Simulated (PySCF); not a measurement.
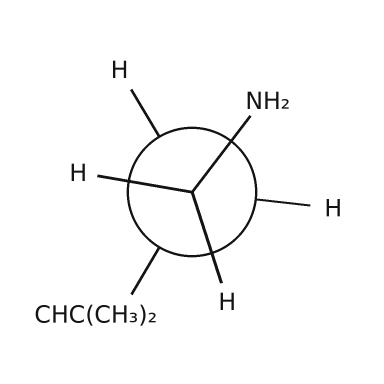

A Newman projection along the C–C bond, carbon in front; angles are drawn as computed, but eclipsed bonds slightly apart. Geometry: a frame of a GFN2-xTB molecular-dynamics simulation, not a minimum.

Which molecule is it?

Answer. C6H13N, CC(C)=CCCN

What is the torsion angle from the front NH2 to the back CHC(CH3)2? The sign is positive where the front bond must turn clockwise to cover the back bond.

Answer. 173°, antiperiplanar (anti). The conformation about this bond is staggered.

Cost: the PBE0/pcSseg-1 NMR shielding run behind this (20 atoms in its input) needed 62 s of wall time on one thread (processor not recorded).
